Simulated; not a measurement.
# Si3Bi: from a guess to a relaxed structure, part 2 of 3

Where does this trial cell of Si3Bi go when cell and atoms are let free?

DFT PBE, scalar-relativistic, plane waves, PAW. Earlier steps stand in the parts before.

**3. Coarse relaxation**

input.yaml reads:

```yaml
crystal:
  lattice:
    - [4.5211742, 0.0, 0.0]
    - [0.0, 4.5211742, 0.0]
    - [0.0, 0.0, 4.5211742]
  atoms:
    - { symbol: Si, position: [0.0, 0.5, 0.5] }
    - { symbol: Si, position: [0.5, 0.0, 0.5] }
    - { symbol: Si, position: [0.5, 0.5, 0.0] }
    - { symbol: Bi, position: [0.5, 0.5, 0.5] }
basis:
  ecutwfc: 420
kpoints:
  mp_grid: { grid: [4, 4, 4] }
hamiltonian:
  xc: pbe
scf:
  occupations: { method: gaussian, width: 0.1 }
  lower_state_search: "off"
output:
  forces: true
  stress: true
  eigenvalues: true
relax:
  adjacent_minimum: "off"
  f_tol: 0.04
  max_steps: 70
  cell: { stress_tol: 0.4 }
```

Command:

```console
$ dft run input.yaml --threads 1 --pin off --max-ram 2560MiB --backend cpu --events-out ev --progress --plain --runs-dir out
```

Log:

```text
Warning: RAYON_NUM_THREADS=1 ignored (pool sized by the plan → 1); use --threads N
Engine: dft, x86_64-unknown-linux-gnu
[... 4 set-up lines as earlier in the session ...]
  parameter kappa = 0.804
  parameter beta = 0.06672455060314922
  exchange = pbe_x(kappa = kappa, mu = beta*pi^2/3)
  correlation = pbe_c(beta = beta)
Crystal: 4 atoms, lattice volume = 92.417 Å³
Basis set: ecut = 420 eV, 1839 PW (Γ), exchange–correlation on 64×64×64 points (8 copies of the dense FFT grid, shifted against one another)
Bands: 18, of which v1, the nominal top of the filled ones, is band 14 counted from 1 (13 counted from 0)
[... 2 set-up lines as earlier in the session ...]
k-points: 10 of 64
Non-local potential: Si, projectors of the file, l = 0: 2, l = 1: 2, l = 2: 2
Non-local potential: Bi, projectors of the file, l = 0: 2, l = 1: 2, l = 2: 2, l = 3: 2
PAW form: soft (Blöchl's): semilocal exchange-correlation on the pseudo side does not see the compensation charge
PAW one-centre angular grid: Si, 110 points (default); XC on 64 Gauss nodes
PAW one-centre angular grid: Bi, 590 points (default); XC on 64 Gauss nodes
Initial density: superposition of atomic densities (neutral atoms: chi_scale 0, normalization atom), corrected by the library's trained network
Initial wavefunctions: pseudopotential atomic-orbital guess
Functional: x = pbe(κ = 0.804, μ = 0.2195149727645171), c = pbe(β = 0.06672455060314922)
SCF iter   1: F=—  HF=-14288.736527 eV  |F-HF|=—  |Δ(HF+E_count)|=         —  Δρ=7.70e-3  dr2=1.43e-1  ethr=1.77e-3  ⟨swp⟩=8.6  Hψ=1212  notcnv=0
preconditioner: auto → LDOS  [metal: Δε(μ)=0.116 eV  Ē_g=7.799 eV  σ=0.100 eV  W_gap=0.48  n_scr=18 (ndim 8)  ℏωp=15.9 eV  f_vac=0.039  D(μ)=3.28/eV (n_scr^D=26)  β→1.0]
SCF iter   2: F=—  HF=-14288.691062 eV  |F-HF|=—  |Δ(HF+E_count)|=   4.55e-2  Δρ=3.75e-3  dr2=7.42e-3  ethr=5.28e-4  ⟨swp⟩=2.5  Hψ=450  notcnv=0  defer=4
SCF iter   3: F=—  HF=-14288.689700 eV  |F-HF|=—  |Δ(HF+E_count)|=   1.36e-3  Δρ=1.65e-3  dr2=3.97e-3  ethr=2.75e-5  ⟨swp⟩=2.0  Hψ=319  notcnv=0  defer=4
SCF iter   4: F=—  HF=-14288.688375 eV  |F-HF|=—  |Δ(HF+E_count)|=   1.33e-3  Δρ=3.44e-4  dr2=2.21e-4  ethr=1.47e-5  ⟨swp⟩=2.1  Hψ=296  notcnv=0  defer=4
SCF iter   5: F=—  HF=-14288.688327 eV  |F-HF|=—  |Δ(HF+E_count)|=   4.83e-5  Δρ=4.87e-5  dr2=2.95e-6  ethr=8.18e-7  ⟨swp⟩=2.3  Hψ=305  notcnv=0  defer=4
SCF iter   6: F=—  HF=-14288.688330 eV  |F-HF|=—  |Δ(HF+E_count)|=   3.23e-6  Δρ=8.77e-6  dr2=1.52e-7  ethr=1.09e-8  ⟨swp⟩=2.0  Hψ=265  notcnv=0  defer=4
SCF iter   7: F=-14288.688330 eV  HF=-14288.688330 eV  |F-HF|=7.89e-10  |Δ(HF+E_count)|=   5.51e-9  Δρ=1.15e-6  dr2=1.51e-9  ethr=3.70e-10  ⟨swp⟩=8.5  Hψ=973  notcnv=0
SCF 1 converged in 7 iterations: F = -14288.688330 eV  dr2 = 1.51e-9
relax step   1: F+E_penalty+E_count = -14288.68833009 eV  Δ(F+E_penalty+E_count) = +0.000e0 eV  max|allowed force component| = 2.863e-29 eV/Å  Δτ_max = 0.0000 Å  P = +57.043 GPa  Ω = 92.417 Å³  (7 SCF iters, dr2 threshold 1.00e-7 eV, accepted)
Crystal: 4 atoms, lattice volume = 106.603 Å³
Basis set: ecut = 420 eV, 2103 PW (Γ), exchange–correlation on 64×64×64 points (8 copies of the dense FFT grid, shifted against one another)
Initial density: handed on by an earlier stage of this run
Initial wavefunctions: those handed on with the density
iter 1 solved again at ethr=1.23e-4 eV; its pass at ethr=3.10e-3 eV (dr2=3.32e-2 eV) is discarded
SCF iter   1: F=—  HF=-14292.556207 eV  |F-HF|=—  |Δ(HF+E_count)|=         —  Δρ=5.34e-3  dr2=3.38e-2  ethr=1.23e-4  ⟨swp⟩=1.0  Hψ=1430  notcnv=0
preconditioner: auto → LDOS  [metal: Δε(μ)=0.023 eV  Ē_g=7.235 eV  σ=0.100 eV  W_gap=0.13  n_scr=18 (ndim 8)  ℏωp=14.8 eV  f_vac=0.053  D(μ)=3.40/eV (n_scr^D=26)  β→1.0]
SCF iter   2: F=—  HF=-14292.542444 eV  |F-HF|=—  |Δ(HF+E_count)|=   1.38e-2  Δρ=1.79e-3  dr2=4.34e-3  ethr=1.23e-4  ⟨swp⟩=2.0  Hψ=331  notcnv=0
SCF iter   3: F=—  HF=-14292.542016 eV  |F-HF|=—  |Δ(HF+E_count)|=   4.28e-4  Δρ=1.02e-3  dr2=1.32e-3  ethr=1.61e-5  ⟨swp⟩=2.0  Hψ=310  notcnv=0
SCF iter   4: F=—  HF=-14292.541624 eV  |F-HF|=—  |Δ(HF+E_count)|=   3.92e-4  Δρ=3.34e-4  dr2=2.06e-4  ethr=4.90e-6  ⟨swp⟩=2.3  Hψ=290  notcnv=0
SCF iter   5: F=—  HF=-14292.541840 eV  |F-HF|=—  |Δ(HF+E_count)|=   2.15e-4  Δρ=9.35e-5  dr2=1.40e-5  ethr=7.62e-7  ⟨swp⟩=2.7  Hψ=301  notcnv=0
SCF iter   6: F=-14292.541840 eV  HF=-14292.541840 eV  |F-HF|=1.75e-8  |Δ(HF+E_count)|=   1.70e-7  Δρ=1.15e-5  dr2=3.01e-7  ethr=1.48e-9  ⟨swp⟩=5.9  Hψ=1075  notcnv=0
SCF 2 converged in 6 iterations: F = -14292.541840 eV  dr2 = 3.01e-7
relax step   2: F+E_penalty+E_count = -14292.54183963 eV  Δ(F+E_penalty+E_count) = -3.854e0 eV  max|allowed force component| = 5.369e-29 eV/Å  Δτ_max = 0.0000 Å  P = +32.132 GPa  Ω = 106.603 Å³  energy of the carried Pulay correction = -2.931e-3 eV  (6 SCF iters, dr2 threshold 4.00e-7 eV, accepted)
Crystal: 4 atoms, lattice volume = 122.171 Å³
Basis set: ecut = 420 eV, 2373 PW (Γ), exchange–correlation on 64×64×64 points (8 copies of the dense FFT grid, shifted against one another)
iter 1 solved again at ethr=9.41e-5 eV; its pass at ethr=3.10e-3 eV (dr2=2.54e-2 eV) is discarded
SCF iter   1: F=—  HF=-14294.832789 eV  |F-HF|=—  |Δ(HF+E_count)|=         —  Δρ=4.01e-3  dr2=2.54e-2  ethr=9.41e-5  ⟨swp⟩=1.7  Hψ=1379  notcnv=0
preconditioner: auto → LDOS  [metal: Δε(μ)=0.070 eV  Ē_g=6.745 eV  σ=0.100 eV  W_gap=0.38  n_scr=18 (ndim 8)  ℏωp=13.9 eV  f_vac=0.068  D(μ)=3.63/eV (n_scr^D=26)  β→1.0]
SCF iter   2: F=—  HF=-14294.821674 eV  |F-HF|=—  |Δ(HF+E_count)|=   1.11e-2  Δρ=9.98e-4  dr2=1.15e-3  ethr=9.41e-5  ⟨swp⟩=2.1  Hψ=257  notcnv=0
SCF iter   3: F=—  HF=-14294.822112 eV  |F-HF|=—  |Δ(HF+E_count)|=   4.38e-4  Δρ=3.63e-4  dr2=2.81e-4  ethr=4.26e-6  ⟨swp⟩=2.5  Hψ=306  notcnv=0
SCF iter   4: F=—  HF=-14294.822465 eV  |F-HF|=—  |Δ(HF+E_count)|=   3.53e-4  Δρ=2.21e-4  dr2=8.02e-5  ethr=1.04e-6  ⟨swp⟩=2.2  Hψ=312  notcnv=0
SCF iter   5: F=—  HF=-14294.822435 eV  |F-HF|=—  |Δ(HF+E_count)|=   3.02e-5  Δρ=3.52e-5  dr2=1.10e-6  ethr=2.97e-7  ⟨swp⟩=2.1  Hψ=305  notcnv=0
SCF iter   6: F=-14294.822437 eV  HF=-14294.822437 eV  |F-HF|=6.81e-8  |Δ(HF+E_count)|=   1.42e-6  Δρ=5.78e-6  dr2=5.36e-8  ethr=1.48e-9  ⟨swp⟩=7.0  Hψ=905  notcnv=0
SCF 3 converged in 6 iterations: F = -14294.822437 eV  dr2 = 5.36e-8
relax step   3: F+E_penalty+E_count = -14294.82243664 eV  Δ(F+E_penalty+E_count) = -2.281e0 eV  max|allowed force component| = 1.895e-29 eV/Å  Δτ_max = 0.0000 Å  P = +16.358 GPa  Ω = 122.171 Å³  energy of the carried Pulay correction = -5.706e-3 eV  (6 SCF iters, dr2 threshold 4.00e-7 eV, accepted)
Crystal: 4 atoms, lattice volume = 139.185 Å³
Basis set: ecut = 420 eV, 2721 PW (Γ), exchange–correlation on 64×64×64 points (8 copies of the dense FFT grid, shifted against one another)
iter 1 solved again at ethr=7.64e-5 eV; its pass at ethr=3.10e-3 eV (dr2=2.06e-2 eV) is discarded
SCF iter   1: F=—  HF=-14295.996396 eV  |F-HF|=—  |Δ(HF+E_count)|=         —  Δρ=3.25e-3  dr2=2.02e-2  ethr=7.64e-5  ⟨swp⟩=1.9  Hψ=1367  notcnv=0
preconditioner: auto → LDOS  [insulator: Δε(μ)=0.232 eV  Ē_g=6.296 eV  σ=0.100 eV  W_gap=0.53  n_scr=18 (ndim 8)  ℏωp=13.0 eV  f_vac=0.083  D(μ)=4.69/eV (n_scr^D=32)  ε∞_Penn≈5.2  β→1.0]
SCF iter   2: F=—  HF=-14295.987891 eV  |F-HF|=—  |Δ(HF+E_count)|=   8.51e-3  Δρ=7.62e-4  dr2=7.38e-4  ethr=7.49e-5  ⟨swp⟩=2.0  Hψ=252  notcnv=0
SCF iter   3: F=—  HF=-14295.988342 eV  |F-HF|=—  |Δ(HF+E_count)|=   4.52e-4  Δρ=2.11e-4  dr2=1.67e-4  ethr=2.73e-6  ⟨swp⟩=2.1  Hψ=266  notcnv=0
SCF iter   4: F=—  HF=-14295.988555 eV  |F-HF|=—  |Δ(HF+E_count)|=   2.13e-4  Δρ=5.53e-5  dr2=4.96e-6  ethr=6.17e-7  ⟨swp⟩=2.0  Hψ=254  notcnv=0
SCF iter   5: F=—  HF=-14295.988558 eV  |F-HF|=—  |Δ(HF+E_count)|=   2.37e-6  Δρ=3.15e-5  dr2=1.31e-6  ethr=1.48e-9  ⟨swp⟩=7.3  Hψ=986  notcnv=0
SCF iter   6: F=-14295.988557 eV  HF=-14295.988557 eV  |F-HF|=5.45e-8  |Δ(HF+E_count)|=   4.32e-7  Δρ=4.73e-6  dr2=2.66e-8  ethr=1.48e-9  ⟨swp⟩=5.7  Hψ=818  notcnv=0
SCF 4 converged in 6 iterations: F = -14295.988557 eV  dr2 = 2.66e-8
relax step   4: F+E_penalty+E_count = -14295.98855749 eV  Δ(F+E_penalty+E_count) = -1.166e0 eV  max|allowed force component| = 1.611e-29 eV/Å  Δτ_max = 0.0000 Å  P = +6.556 GPa  Ω = 139.185 Å³  energy of the carried Pulay correction = -8.320e-3 eV  (6 SCF iters, dr2 threshold 4.00e-7 eV, accepted)
Crystal: 4 atoms, lattice volume = 158.205 Å³
Basis set: ecut = 420 eV, 3071 PW (Γ), exchange–correlation on 64×64×64 points (8 copies of the dense FFT grid, shifted against one another)
iter 1 solved again at ethr=5.68e-5 eV; its pass at ethr=3.10e-3 eV (dr2=1.53e-2 eV) is discarded
SCF iter   1: F=—  HF=-14296.352960 eV  |F-HF|=—  |Δ(HF+E_count)|=         —  Δρ=2.82e-3  dr2=1.50e-2  ethr=5.68e-5  ⟨swp⟩=1.9  Hψ=1358  notcnv=0
preconditioner: auto → LDOS  [metal: Δε(μ)=0.050 eV  Ē_g=5.951 eV  σ=0.100 eV  W_gap=0.27  n_scr=26 (ndim 8)  ℏωp=12.2 eV  f_vac=0.101  D(μ)=4.39/eV (n_scr^D=26)  β→1.0]
SCF iter   2: F=—  HF=-14296.347206 eV  |F-HF|=—  |Δ(HF+E_count)|=   5.75e-3  Δρ=5.86e-4  dr2=4.33e-4  ethr=5.57e-5  ⟨swp⟩=2.0  Hψ=251  notcnv=0
SCF iter   3: F=—  HF=-14296.347534 eV  |F-HF|=—  |Δ(HF+E_count)|=   3.28e-4  Δρ=1.76e-4  dr2=8.89e-5  ethr=1.60e-6  ⟨swp⟩=2.0  Hψ=314  notcnv=0
SCF iter   4: F=—  HF=-14296.347318 eV  |F-HF|=—  |Δ(HF+E_count)|=   2.16e-4  Δρ=1.13e-4  dr2=2.78e-5  ethr=3.29e-7  ⟨swp⟩=2.0  Hψ=307  notcnv=0
SCF iter   5: F=—  HF=-14296.347313 eV  |F-HF|=—  |Δ(HF+E_count)|=   5.36e-6  Δρ=1.90e-5  dr2=8.84e-7  ethr=1.03e-7  ⟨swp⟩=2.2  Hψ=297  notcnv=0
SCF iter   6: F=-14296.347313 eV  HF=-14296.347313 eV  |F-HF|=9.57e-9  |Δ(HF+E_count)|=   4.50e-7  Δρ=2.97e-6  dr2=1.47e-8  ethr=1.48e-9  ⟨swp⟩=6.7  Hψ=904  notcnv=0
SCF 5 converged in 6 iterations: F = -14296.347313 eV  dr2 = 1.47e-8
relax step   5: F+E_penalty+E_count = -14296.34731307 eV  Δ(F+E_penalty+E_count) = -3.588e-1 eV  max|allowed force component| = 4.714e-29 eV/Å  Δτ_max = 0.0000 Å  P = +0.021 GPa  Ω = 158.205 Å³  energy of the carried Pulay correction = -1.084e-2 eV  (6 SCF iters, dr2 threshold 4.00e-7 eV, accepted)
Basis set: ecut = 420 eV, 3071 PW (Γ), exchange–correlation on 80×80×80 points (8 copies of the dense FFT grid, shifted against one another)
Initial wavefunctions: pseudopotential atomic-orbital guess (no wavefunctions were taken with the density)
iter 1 solved again at ethr=5.32e-6 eV; its pass at ethr=3.10e-3 eV (dr2=1.44e-3 eV) is discarded
SCF iter   1: F=—  HF=-14296.510019 eV  |F-HF|=—  |Δ(HF+E_count)|=         —  Δρ=1.97e-3  dr2=1.29e-3  ethr=5.32e-6  ⟨swp⟩=2.8  Hψ=1475  notcnv=0
preconditioner: auto → LDOS  [metal: Δε(μ)=0.048 eV  Ē_g=5.961 eV  σ=0.100 eV  W_gap=0.26  n_scr=26 (ndim 8)  ℏωp=12.2 eV  f_vac=0.096  D(μ)=4.38/eV (n_scr^D=26)  β→1.0]
SCF iter   2: F=—  HF=-14296.521278 eV  |F-HF|=—  |Δ(HF+E_count)|=   1.13e-2  Δρ=5.38e-4  dr2=3.33e-4  ethr=4.77e-6  ⟨swp⟩=2.0  Hψ=310  notcnv=0
SCF iter   3: F=—  HF=-14296.521096 eV  |F-HF|=—  |Δ(HF+E_count)|=   1.82e-4  Δρ=9.13e-5  dr2=7.29e-6  ethr=1.23e-6  ⟨swp⟩=2.0  Hψ=287  notcnv=0
SCF iter   4: F=—  HF=-14296.521109 eV  |F-HF|=—  |Δ(HF+E_count)|=   1.32e-5  Δρ=1.24e-5  dr2=1.79e-7  ethr=2.70e-8  ⟨swp⟩=2.0  Hψ=314  notcnv=0
SCF iter   5: F=—  HF=-14296.521118 eV  |F-HF|=—  |Δ(HF+E_count)|=   8.23e-6  Δρ=2.30e-6  dr2=1.26e-8  ethr=6.63e-10  ⟨swp⟩=2.0  Hψ=264  notcnv=0
SCF iter   6: F=-14296.521118 eV  HF=-14296.521118 eV  |F-HF|=1.24e-10  |Δ(HF+E_count)|=   6.03e-9  Δρ=4.76e-7  dr2=5.83e-10  ethr=9.48e-12  ⟨swp⟩=6.1  Hψ=846  notcnv=0
SCF 6 converged in 6 iterations: F = -14296.521118 eV  dr2 = 5.83e-10
relax step   6: F+E_penalty+E_count = -14296.52111758 eV  Δ(F+E_penalty+E_count) = -1.738e-1 eV  max|allowed force component| = 2.198e-29 eV/Å  Δτ_max = 0.0000 Å  P = +1.540 GPa  Ω = 158.205 Å³  stress off target by 1.54e0 GPa  SCF on the basis re-selected at this cell (its energy is not comparable with the rows above)  (6 SCF iters)
basis re-selected at this cell: Δ(F+E_penalty+E_count) = -1.738e-1 eV, ΔP = +1.518 GPa vs the last step (what re-selecting the basis moved, of the pressure what is left beyond the Pulay correction that the steps carried, after the strain that the cell walked since its last selection, with what the two solves' SCF thresholds leave and, on support functions, any second-order correction that the steps lacked; it is no measure of the basis error at this ecutwfc). The dense FFT grid was sized anew with the basis: this SCF ran on 40×40×40 points, the steps before it on 32×32×32, so part of this shift can come from that change (see relax.cell in the input reference). This SCF's stress stands 1.54e0 GPa from its target on what of the cell is left free (relax.cell.stress_tol is 4.00e-1 GPa) and its largest allowed force component is 2.20e-29 eV/Å (relax.f_tol is 4.00e-2 eV/Å): not within both, so this SCF does not close the relaxation
Crystal: 4 atoms, lattice volume = 164.676 Å³
Basis set: ecut = 420 eV, 3191 PW (Γ), exchange–correlation on 80×80×80 points (8 copies of the dense FFT grid, shifted against one another)
iter 1 solved again at ethr=3.74e-6 eV; its pass at ethr=3.10e-3 eV (dr2=1.01e-3 eV) is discarded
SCF iter   1: F=—  HF=-14296.557333 eV  |F-HF|=—  |Δ(HF+E_count)|=         —  Δρ=7.15e-4  dr2=1.05e-3  ethr=3.74e-6  ⟨swp⟩=2.9  Hψ=1438  notcnv=0
preconditioner: auto → LDOS  [metal: Δε(μ)=0.045 eV  Ē_g=5.847 eV  σ=0.100 eV  W_gap=0.25  n_scr=26 (ndim 8)  ℏωp=11.9 eV  f_vac=0.105  D(μ)=4.02/eV (n_scr^D=26)  β→1.0]
SCF iter   2: F=—  HF=-14296.556960 eV  |F-HF|=—  |Δ(HF+E_count)|=   3.73e-4  Δρ=1.66e-4  dr2=3.27e-5  ethr=3.74e-6  ⟨swp⟩=2.1  Hψ=263  notcnv=0
SCF iter   3: F=—  HF=-14296.557000 eV  |F-HF|=—  |Δ(HF+E_count)|=   4.03e-5  Δρ=4.49e-5  dr2=5.10e-6  ethr=1.21e-7  ⟨swp⟩=2.0  Hψ=314  notcnv=0
SCF iter   4: F=—  HF=-14296.557001 eV  |F-HF|=—  |Δ(HF+E_count)|=   1.20e-6  Δρ=2.19e-5  dr2=1.15e-6  ethr=1.89e-8  ⟨swp⟩=2.0  Hψ=311  notcnv=0
SCF iter   5: F=-14296.557001 eV  HF=-14296.557001 eV  |F-HF|=1.51e-8  |Δ(HF+E_count)|=   1.06e-7  Δρ=3.17e-6  dr2=2.19e-8  ethr=1.48e-9  ⟨swp⟩=6.5  Hψ=894  notcnv=0
SCF 7 converged in 5 iterations: F = -14296.557001 eV  dr2 = 2.19e-8
relax step   7: F+E_penalty+E_count = -14296.55700139 eV  Δ(F+E_penalty+E_count) = -3.588e-2 eV  max|allowed force component| = 3.834e-29 eV/Å  Δτ_max = 0.0000 Å  P = +0.312 GPa  Ω = 164.676 Å³  energy of the carried Pulay correction = -6.638e-4 eV  (5 SCF iters, dr2 threshold 4.00e-7 eV, accepted)
iter 1 solved again at ethr=7.46e-8 eV; its pass at ethr=3.10e-3 eV (dr2=2.01e-5 eV) is discarded
SCF iter   1: F=—  HF=-14296.556138 eV  |F-HF|=—  |Δ(HF+E_count)|=         —  Δρ=1.04e-4  dr2=6.20e-7  ethr=7.46e-8  ⟨swp⟩=4.1  Hψ=1682  notcnv=0
preconditioner: auto → LDOS  [metal: Δε(μ)=0.044 eV  Ē_g=5.835 eV  σ=0.100 eV  W_gap=0.25  n_scr=26 (ndim 8)  ℏωp=11.9 eV  f_vac=0.103  D(μ)=4.02/eV (n_scr^D=26)  β→1.0]
SCF iter   2: F=—  HF=-14296.557652 eV  |F-HF|=—  |Δ(HF+E_count)|=   1.51e-3  Δρ=6.30e-6  dr2=7.44e-8  ethr=2.30e-9  ⟨swp⟩=2.9  Hψ=324  notcnv=0
SCF iter   3: F=—  HF=-14296.557653 eV  |F-HF|=—  |Δ(HF+E_count)|=   5.63e-7  Δρ=2.06e-6  dr2=9.10e-9  ethr=2.75e-10  ⟨swp⟩=2.8  Hψ=321  notcnv=0
SCF iter   4: F=-14296.557653 eV  HF=-14296.557653 eV  |F-HF|=2.61e-9  |Δ(HF+E_count)|=   2.36e-7  Δρ=9.65e-7  dr2=1.86e-9  ethr=9.48e-12  ⟨swp⟩=5.9  Hψ=799  notcnv=0
SCF 8 converged in 4 iterations: F = -14296.557653 eV  dr2 = 1.86e-9
relax step   8: F+E_penalty+E_count = -14296.55765291 eV  Δ(F+E_penalty+E_count) = -6.515e-4 eV  max|allowed force component| = 1.384e-28 eV/Å  Δτ_max = 0.0000 Å  P = +0.310 GPa  Ω = 164.676 Å³  stress off target by 3.10e-1 GPa  SCF on the basis re-selected at this cell (its energy is not comparable with the rows above)  (4 SCF iters)
basis re-selected at this cell: Δ(F+E_penalty+E_count) = -6.515e-4 eV, ΔP = -0.002 GPa vs the last step (what re-selecting the basis moved, of the pressure what is left beyond the Pulay correction that the steps carried, after the strain that the cell walked since its last selection, with what the two solves' SCF thresholds leave and, on support functions, any second-order correction that the steps lacked; it is no measure of the basis error at this ecutwfc). This SCF's stress stands 3.10e-1 GPa from its target on what of the cell is left free (relax.cell.stress_tol is 4.00e-1 GPa) and its largest allowed force component is 1.38e-28 eV/Å (relax.f_tol is 4.00e-2 eV/Å): within both
SCF converged after 4 iterations
Free energy (F): -14296.557653 eV
Harris-Foulkes:  -14296.557653 eV  (|F-HF|=2.61e-9)
Internal energy: -14296.537544 eV  (E = F + TS)
E sigma→0 (E₀):  -14296.547598 eV
Entropy (-TS):   -0.020109 eV (-5.027 meV/atom)
Fermi energy:    2.702291 eV
--- Per-component energies (eV) ---
  E_band       = -242.078151
  E_kinetic    = 407.858636
  E_local      = -2675.085851  (includes V_loc(G=0)·N_el)
  E_nonlocal   = 640.124156
  E_hartree    = 974.750052
  E_xc         = -308.779102
  E_vxc        = -273.211694  (∫ρ·V_xc dr)
  E_paw        = -12199.135759  (= ΣΔE_a)
  E_vpaw       = -291.261672  (= ΣTr[D̂ρ^β])
  E_aug_tail   = -0.000412  (compensation charges beyond the density's cutoff)
  E_ewald      = -1136.269263
  E_smearing   = -0.020109  (= −TS)
  E_closure    = 0.000000  (closes the sum)
  Σ components = -14296.557653   (vs F -14296.557653, Δ=0.00e0)
--- Forces (eV/Å), atoms counted from 1 ---
  atom   1  Si    -0.00000000    -0.00000000     0.00000000
  atom   2  Si    -0.00000000    -0.00000000    -0.00000000
  atom   3  Si    -0.00000000     0.00000000    -0.00000000
  atom   4  Bi    -0.00000000    -0.00000000     0.00000000
  max |Σ_I F_I| component: 1.87e-28 eV/Å
--- Stress (GPa, compression-positive) ---
        0.310063       0.000000       0.000000
        0.000000       0.310063      -0.000000
        0.000000      -0.000000       0.310063
  P = ⅓ Tr σ = 0.3101 GPa (3.101 kbar)
--- Band table (eV; the first three rows and the last of 10) ---
  k-point 0: bands = ["-20.5965", "-20.5965", "-20.5022", "-20.5022", "-20.5022", "-9.9292", "-3.4678", "-3.4678", "-2.2948", "-1.7512", "-1.7512", "-1.7512", "3.5311", "3.5311", "3.5311", "3.6312", "3.6312", "3.6312"]
  k-point 1: bands = ["-20.5964", "-20.5943", "-20.5024", "-20.5024", "-20.5022", "-9.8344", "-4.5132", "-3.4462", "-2.6437", "-1.6706", "-1.6706", "0.4465", "3.0500", "3.0500", "3.2356", "3.2550", "3.6100", "3.6100"]
  k-point 2: bands = ["-20.5964", "-20.5922", "-20.5025", "-20.5025", "-20.5022", "-9.7287", "-5.1835", "-3.4241", "-2.6354", "-1.5829", "-1.5829", "2.2042", "2.6314", "2.6314", "2.9862", "3.6339", "3.6339", "4.1329"]
  k-point 9: bands = ["-20.5901", "-20.5901", "-20.5028", "-20.5028", "-20.5028", "-9.2833", "-5.0384", "-5.0384", "-5.0384", "1.1006", "1.1006", "1.1006", "3.6715", "3.6715", "4.1778", "4.1778", "4.1778", "5.0222"]
--- Relaxed structure (6 steps of the walk, 6 accepted, 2 SCFs on fresh bases) ---
  F+E_penalty+E_count = -14296.55765291 eV   max|allowed force component| = 1.384e-28 eV/Å   (the final SCF, on the basis selected at the relaxed cell)
  cell:  # Å, volume = 164.6759 Å³
    - [5.481213129464504, 7.783966858565067e-34, 2.567906592516312e-34]
    - [7.783966858565067e-34, 5.481213129464504, 7.703719777548943e-34]
    - [-2.824697251767946e-33, 7.703719777548943e-34, 5.481213129464503]
  atoms:
    - { symbol: Si, position: [8.406588427092357e-38, 0.49999999999999994, 0.5] }
    - { symbol: Si, position: [0.49999999999999994, -5.676613834910661e-38, 0.5] }
    - { symbol: Si, position: [0.49999999999999994, 0.49999999999999994, 1.2133220407113942e-38] }
    - { symbol: Bi, position: [0.49999999999999994, 0.49999999999999994, 0.5] }
```

Run time: 7.3 s. Hardware: 1 thread of Intel Xeon 6975P-C (Granite Rapids), shared host; peak memory 0.41 GiB.

Step by step:

```csv
step,E - E(step 1) (eV/cell),largest force component (eV/Å),pressure (GPa),volume (Å³)
1,0.0000,0.0000,57.04,92.42
2,-3.8535,0.0000,32.13,106.60
3,-6.1341,0.0000,16.36,122.17
4,-7.3002,0.0000,6.56,139.18
5,-7.6590,0.0000,0.02,158.20
6,-7.8328,0.0000,1.54,158.20
7,-7.8687,0.0000,0.31,164.68
8,-7.8693,0.0000,0.31,164.68
```

Step 1 is the start. Steps 6, 8 each repeat the geometry before them on a plane-wave basis chosen anew, so the energy can jump there without any move.

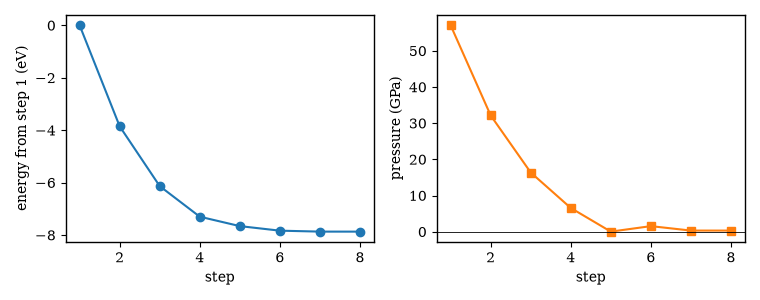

Energy and pressure along the relaxation.

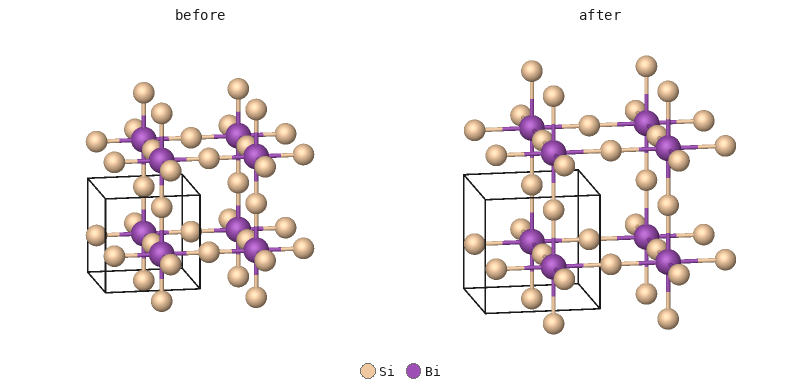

The structure before (left) and after (right) the relaxation, drawn at the same scale.

|  | before | after | change |
| --- | --- | --- | --- |
| a (Å) | 4.521 | 5.481 | +21.2 % |
| b (Å) | 4.521 | 5.481 | +21.2 % |
| c (Å) | 4.521 | 5.481 | +21.2 % |
| volume (Å³/atom) | 23.10 | 41.17 | +78.2 % |
| shortest distance (Å) | 2.261 | 2.741 | +21.2 % |
| space group (0.01 Å) | Pm-3m | Pm-3m | same |

Forces and stress were held to the start's 48 operations: a distortion of lower symmetry was not tested.

(Part 2 of 3 ends here.)
